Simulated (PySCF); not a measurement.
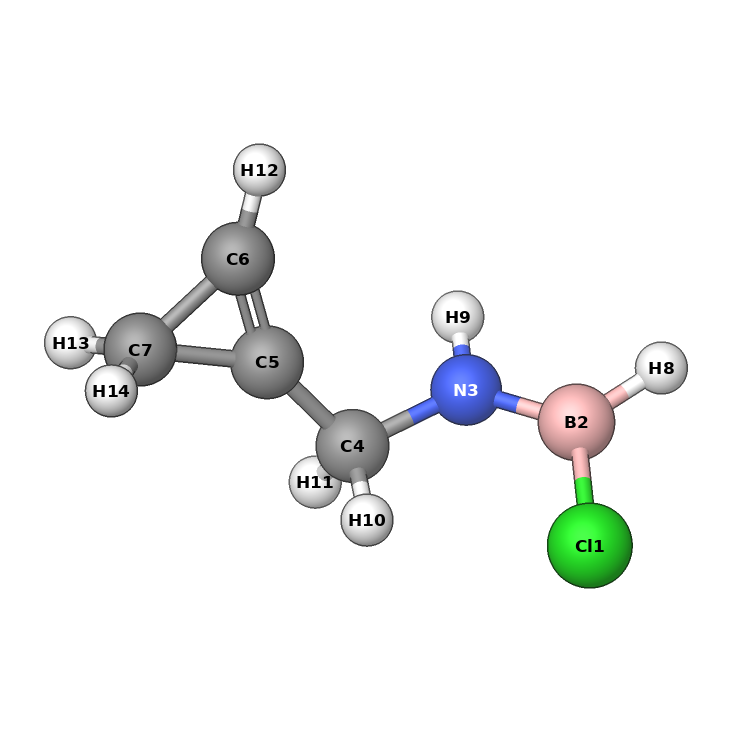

The geometry was computed by an optimisation with GFN2-xTB. No frequency run is at hand to confirm it as a minimum. Method: B3LYP/pcJ-1 indirect spin-spin coupling, non-relativistic, gas phase (PySCF 2.14.0). Isotopes: 11B, 13C, 1H, 15N.

Give the spin–spin coupling constants of these pairs, with the number of bonds between them: B2/N3, N3/C4, N3/H9, B2/C5, B2/H11, B2/H10.

```tsv
pair	bonds apart	J (Hz)
B2, N3	1	−34.3
N3, C4	1	−10.6
N3, H9	1	−85.6
B2, C5	3	2.1
B2, H11	3	2.8
B2, H10	3	4.4
```

The geometry is semi-empirical. Around B such bond lengths and angles can be off by a tenth of an ångström or more and by several degrees, and values that hang on the shape move with them.

Run time: the B3LYP/pcJ-1 indirect spin-spin coupling run behind this (14 atoms in its input) took 1.9 min of wall time on one thread of Arm Neoverse N1, with a peak memory of 1.2 GiB. The host was shared, so the time is rough.
